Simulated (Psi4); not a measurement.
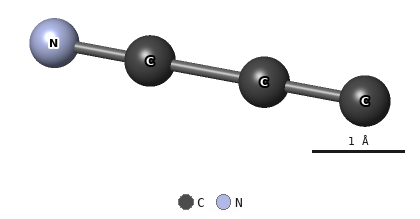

Fig. 1: The input geometry (ball-and-stick view, seen at a tilt).

## Property calculation of C₃N

C₃N, multiplicity 2, SMILES [C]#CC#N, computed with HF/cc-pVDZ-F12, UHF (Psi4 1.11).

The geometry comes from this level: GFN2-xTB.

**The input (c3n.dat)**
```
memory 1.6 GB

molecule m {
  0 2
  C      1.68246096    -1.47555485     2.74267291
  C      0.59993135    -0.52526827     0.97978520
  C     -0.62714341     0.54934338    -1.02247411
  N     -1.65524891     1.45147974    -2.69998400
  units bohr
  symmetry c1
}

set reference uhf
set puream true
set scf_type pk
set maxiter 100

E, wfn = energy("scf/cc-pVDZ-F12", return_wfn=True)
oeprop(wfn, "DIPOLE", "QUADRUPOLE", "MULLIKEN_CHARGES", "LOWDIN_CHARGES")
```

Hardware: 1 thread of Intel Xeon (Sapphire Rapids), 64 GiB of memory available, shared host.

Command:
```bash
psi4 c3n.dat c3n.out -n 1
```

**The program's output**
```
Psi4 1.11 release

   => Loading Basis Set <=

    Name: CC-PVDZ-F12
    Role: ORBITAL
    Keyword: BASIS

         ---------------------------------------------------------
                                   SCF
                              UHF Reference
                        1 Threads,   1525 MiB Core
         ---------------------------------------------------------

  ==> Geometry <==

    Molecular point group: c1
    Full point group: C1

    Geometry (in Bohr), charge = 0, multiplicity = 2:

       Center              X                  Y                   Z               Mass
    ------------   -----------------  -----------------  -----------------  -----------------
         C            1.748768607050    -1.533699701952     2.850831615649    12.000000000000
         C            0.666238997050    -0.583413121952     1.087943905649    12.000000000000
         C           -0.560835762950     0.491198528048    -0.914315404351    12.000000000000
         N           -1.588941262950     1.393334888048    -2.591825294351    14.003074004430

  Running in c1 symmetry.

  Rotational constants: A = 1620911.72506  B =      0.16751  C =      0.16751 [cm^-1]
  Rotational constants: A = 48593711025.67641  B =   5021.90771  C =   5021.90725 [MHz]
  Nuclear repulsion =   71.393833710623980

  Charge       = 0
  Multiplicity = 2
  Electrons    = 25
  Nalpha       = 13
  Nbeta        = 12

  ==> Algorithm <==

  SCF Algorithm Type is PK.
  DIIS enabled.
  MOM disabled.
  Fractional occupation disabled.
  Guess Type is SAD.
  Energy threshold   = 1.00e-06
  Density threshold  = 1.00e-06
  Integral threshold = 1.00e-12

  ==> Primary Basis <==

  Basis Set: CC-PVDZ-F12
    Blend: CC-PVDZ-F12
    Number of shells: 48
    Number of basis functions: 120
    Number of Cartesian functions: 128
    Spherical Harmonics?: true
    Max angular momentum: 2

  ==> Integral Setup <==

  Using in-core PK algorithm.
   Calculation information:
      Number of atoms:                   4
      Number of AO shells:              48
      Number of primitives:            108
      Number of atomic orbitals:       128
      Number of basis functions:       120

      Integral cutoff                 1.00e-12
      Number of threads:                 1

  Performing in-core PK
  Using 52714860 doubles for integral storage.
  We computed 669448 shell quartets total.
  Whereas there are 692076 unique shell quartets.

  ==> DiskJK: Disk-Based J/K Matrices <==

    J tasked:                  Yes
    K tasked:                  Yes
    wK tasked:                  No
    Memory [MiB]:             1144
    Schwarz Cutoff:          1E-12

  Minimum eigenvalue in the overlap matrix is 5.5118460731E-05.
  Reciprocal condition number of the overlap matrix is 7.1263658668E-06.
    Using symmetric orthogonalization.

  ==> Pre-Iterations <==

  SCF Guess: Superposition of Atomic Densities via on-the-fly atomic UHF (no occupation information).

   -------------------------
    Irrep   Nso     Nmo
   -------------------------
     A        120     120
   -------------------------
    Total     120     120
   -------------------------

  ==> Iterations <==

                        Total Energy        Delta E     RMS |[F,P]|

   @UHF iter SAD:  -166.57783343142177   -1.66578e+02   0.00000e+00
   @UHF iter   1:  -167.80844010401367   -1.23061e+00   3.70925e-03 DIIS/ADIIS
   @UHF iter   2:  -167.86228526796356   -5.38452e-02   2.79795e-03 DIIS/ADIIS
   @UHF iter   3:  -167.91281267163080   -5.05274e-02   4.09266e-04 DIIS/ADIIS
   @UHF iter   4:  -167.91595105804996   -3.13839e-03   2.58843e-04 DIIS/ADIIS
   @UHF iter   5:  -167.91762166916962   -1.67061e-03   2.18540e-04 DIIS/ADIIS
   @UHF iter   6:  -167.91905907608472   -1.43741e-03   2.04486e-04 DIIS/ADIIS
   @UHF iter   7:  -167.92191147308705   -2.85240e-03   1.96950e-04 DIIS/ADIIS
   @UHF iter   8:  -167.92840501304178   -6.49354e-03   1.60063e-04 DIIS/ADIIS
   @UHF iter   9:  -167.93051201048823   -2.10700e-03   1.43763e-04 DIIS/ADIIS
   @UHF iter  10:  -167.93237275351777   -1.86074e-03   1.21166e-04 DIIS/ADIIS
   @UHF iter  11:  -167.93346066855241   -1.08792e-03   1.43205e-04 DIIS/ADIIS
   @UHF iter  12:  -167.93460488909736   -1.14422e-03   5.01547e-05 DIIS
   @UHF iter  13:  -167.93489044073527   -2.85552e-04   1.77748e-05 DIIS
   @UHF iter  14:  -167.93491581513499   -2.53744e-05   1.03150e-05 DIIS
   @UHF iter  15:  -167.93492470135249   -8.88622e-06   2.26605e-06 DIIS
   @UHF iter  16:  -167.93492499582052   -2.94468e-07   1.42836e-06 DIIS
   @UHF iter  17:  -167.93492518700702   -1.91187e-07   1.86674e-07 DIIS
  Energy and wave function converged.

  ==> Post-Iterations <==

   @Spin Contamination Metric:   8.031633587E-01
   @S^2 Expected:                7.500000000E-01
   @S^2 Observed:                1.553163359E+00
   @S   Expected:                5.000000000E-01
   @S   Observed:                5.000000000E-01

    Orbital Energies [Eh]
    ---------------------

    Alpha Occupied:

       1A    -15.591959     2A    -11.353161     3A    -11.317181
       4A    -11.293921     5A     -1.244027     6A     -1.121236
       7A     -0.916046     8A     -0.669765     9A     -0.573633
      10A     -0.556630    11A     -0.556630    12A     -0.467417
      13A     -0.467417

    Alpha Virtual:

      14A      0.050541    15A      0.065381    16A      0.072621
      17A      0.072621    18A      0.086293    19A      0.086294
      20A      0.089724    21A      0.113850    22A      0.113850
      23A      0.139005    24A      0.168870    25A      0.168871
      26A      0.216639    27A      0.231638    28A      0.238505
      29A      0.238506    30A      0.249254    31A      0.291494
      32A      0.353605    33A      0.353605    34A      0.415552
      35A      0.424093    36A      0.513888    37A      0.513889
      38A      0.555510    39A      0.555510    40A      0.624704
      41A      0.638160    42A      0.638160    43A      0.667313
      44A      0.669210    45A      0.669214    46A      0.758290
      47A      0.766088    48A      0.766088    49A      0.838678
      50A      0.878087    51A      0.887250    52A      0.887250
      53A      0.968487    54A      0.984846    55A      0.984859
      56A      1.058756    57A      1.059342    58A      1.059342
      59A      1.344831    60A      1.344835    61A      1.350643
      62A      1.411602    63A      1.411602    64A      1.573855
      65A      1.662159    66A      1.662160    67A      1.692304
      68A      1.944881    69A      1.944882    70A      2.210050
      71A      2.240973    72A      2.240982    73A      2.251991
      74A      2.437254    75A      2.437261    76A      2.501852
      77A      2.501872    78A      2.514140    79A      2.523263
      80A      2.853053    81A      2.853053    82A      2.886119
      83A      2.904456    84A      2.904468    85A      2.967534
      86A      2.967534    87A      2.999352    88A      3.119238
      89A      3.119240    90A      3.194207    91A      3.194207
      92A      3.242955    93A      3.577782    94A      3.639802
      95A      3.639807    96A      3.717791    97A      3.717792
      98A      4.022373    99A      4.210370   100A      4.210370
     101A      4.382697   102A      4.639510   103A      4.639511
     104A      5.249707   105A      7.266912   106A      9.069295
     107A      9.181844   108A      9.181845   109A      9.364498
     110A      9.364499   111A      9.443543   112A      9.443593
     113A      9.468087   114A      9.812153   115A     10.636696
     116A     12.629339   117A     13.377155   118A     13.377156
     119A     14.037437   120A     14.640237

    Beta Occupied:

       1A    -15.617785     2A    -11.315309     3A    -11.297427
       4A    -11.291617     5A     -1.284897     6A     -1.102761
       7A     -0.873294     8A     -0.616734     9A     -0.578812
      10A     -0.578812    11A     -0.458022    12A     -0.458022

    Beta Virtual:

      13A     -0.016617    14A      0.065028    15A      0.070109
      16A      0.070109    17A      0.078395    18A      0.090257
      19A      0.098568    20A      0.098568    21A      0.140275
      22A      0.140700    23A      0.140701    24A      0.163244
      25A      0.163244    26A      0.230255    27A      0.240399
      28A      0.244748    29A      0.244748    30A      0.249668
      31A      0.304254    32A      0.343339    33A      0.343340
      34A      0.420496    35A      0.450757    36A      0.558234
      37A      0.558234    38A      0.582419    39A      0.582419
      40A      0.631881    41A      0.638870    42A      0.638870
      43A      0.660539    44A      0.660539    45A      0.675659
      46A      0.807873    47A      0.807873    48A      0.816116
      49A      0.847249    50A      0.857736    51A      0.857737
      52A      0.868989    53A      1.006951    54A      1.018820
      55A      1.018827    56A      1.054225    57A      1.054225
      58A      1.094105    59A      1.349764    60A      1.361391
      61A      1.361392    62A      1.385758    63A      1.385758
      64A      1.581263    65A      1.674036    66A      1.674038
      67A      1.727314    68A      1.929734    69A      1.929734
      70A      2.216307    71A      2.271418    72A      2.287605
      73A      2.287615    74A      2.432004    75A      2.432005
      76A      2.506742    77A      2.506792    78A      2.526767
      79A      2.543136    80A      2.871085    81A      2.871085
      82A      2.885653    83A      2.927395    84A      2.927401
      85A      3.030439    86A      3.030439    87A      3.043343
      88A      3.159151    89A      3.159153    90A      3.198283
      91A      3.198283    92A      3.247313    93A      3.607278
      94A      3.607303    95A      3.617698    96A      3.733637
      97A      3.733638    98A      4.024144    99A      4.145777
     100A      4.145777   101A      4.391862   102A      4.611305
     103A      4.611307   104A      5.242739   105A      7.270586
     106A      9.088443   107A      9.202202   108A      9.202204
     109A      9.354395   110A      9.354396   111A      9.472067
     112A      9.473470   113A      9.474319   114A      9.825538
     115A     10.656543   116A     12.633035   117A     13.347296
     118A     13.347297   119A     14.030933   120A     14.638725

    Final Occupation by Irrep:
              A
    DOCC [    12 ]
    SOCC [     1 ]
    NA   [    13 ]
    NB   [    12 ]

  @UHF Final Energy:  -167.93492518700702

   => Energetics <=

    Nuclear Repulsion Energy =             71.3938337106239800
    One-Electron Energy =                -367.0550917096937837
    Two-Electron Energy =                 127.7263328120627648
    Total Energy =                       -167.9349251870070248

  UHF NO Occupations:
  HONO-2 :   11  A 1.8192214
  HONO-1 :   12  A 1.8192209
  HONO-0 :   13  A 1.0000000
  LUNO+0 :   14  A 0.1807791
  LUNO+1 :   15  A 0.1807786
  LUNO+2 :   16  A 0.0333998
  LUNO+3 :   17  A 0.0333997

Computation Completed

Properties will be evaluated at   0.000000,   0.000000,   0.000000 [a0]

Properties computed using the SCF density matrix

 Multipole Moments:

 ------------------------------------------------------------------------------------
     Multipole            Electronic (a.u.)      Nuclear  (a.u.)        Total (a.u.)
 ------------------------------------------------------------------------------------

 L = 1.  Multiply by 2.5417464519 to convert [e a0] to [Debye]
 Dipole X            :          0.5693097            0.0024422            0.5717519
 Dipole Y            :         -0.4993736           -0.0021416           -0.5015152
 Dipole Z            :          0.9285221            0.0039836            0.9325057
 Magnitude           :                                                    1.2033223

 ------------------------------------------------------------------------------------

	total time  =          5 seconds =       0.08 minutes

Properties will be evaluated at   0.000000,   0.000000,   0.000000 [a0]
OEProp: No title given, name of density matrix used for the following properties is 'SCF alpha density'

 Multipole Moments:

 ------------------------------------------------------------------------------------
     Multipole            Electronic (a.u.)      Nuclear  (a.u.)        Total (a.u.)
 ------------------------------------------------------------------------------------

 L = 1.  Multiply by 2.5417464519 to convert [e a0] to [Debye]
 Dipole X            :          0.5693097            0.0024422            0.5717519
 Dipole Y            :         -0.4993736           -0.0021416           -0.5015152
 Dipole Z            :          0.9285221            0.0039836            0.9325057
 Magnitude           :                                                    1.2033223

 L = 2.  Multiply by 1.3450342976 to convert [e a0^2] to [Debye ang]
 Quadrupole XX       :        -57.2078989           40.5727571          -16.6351417
 Quadrupole XY       :         35.8052716          -35.5750521            0.2302196
 Quadrupole XZ       :        -66.5963018           66.1661447           -0.4301571
 Quadrupole YY       :        -47.7667799           31.1929646          -16.5738153
 Quadrupole YZ       :         58.3925346          -58.0158686            0.3766660
 Quadrupole ZZ       :       -124.9799214          107.9039215          -17.0759999
 Traceless XX        :         19.4436345          -19.3171240            0.1265106
 Traceless YY        :         28.8847535          -28.6969165            0.1878370
 Traceless ZZ        :        -48.3283880           48.0140404           -0.3143476

 ------------------------------------------------------------------------------------
  Mulliken Charges: (a.u.)
   Center  Symbol    Alpha    Beta     Spin     Total
       1     C     3.96387  1.78404  2.17983  0.25209
       2     C     2.58240  3.80286 -1.22046 -0.38526
       3     C     3.36557  2.49168  0.87389  0.14275
       4     N     3.08816  3.92142 -0.83326 -0.00957

   Total alpha = 13.00000, Total beta = 12.00000, Total charge = -0.00000

  Lowdin Charges: (a.u.)
   Center  Symbol    Alpha    Beta     Spin     Total
       1     C     3.75188  2.05641  1.69548  0.19171
       2     C     2.85095  3.27066 -0.41970 -0.12161
       3     C     3.24777  2.91599  0.33178 -0.16376
       4     N     3.14939  3.75695 -0.60755  0.09366

  Total alpha = 13.00000, Total beta = 12.00000, Total charge = -0.00000

    Psi4 run time: 0:00:05.30
```

**Results in brief**

- outcome: converged
- total energy: −167.934925 hartree
- basis functions: 120
- ⟨S²⟩: 1.553
- dipole moment: 3.06 D
- wall time: 6.3 s
- peak memory: 0.59 GiB

The record of the run, not the program, notes: spin contaminated. ⟨S²⟩ is 1.55 against 0.75 for a pure state: the solution is spin-contaminated.
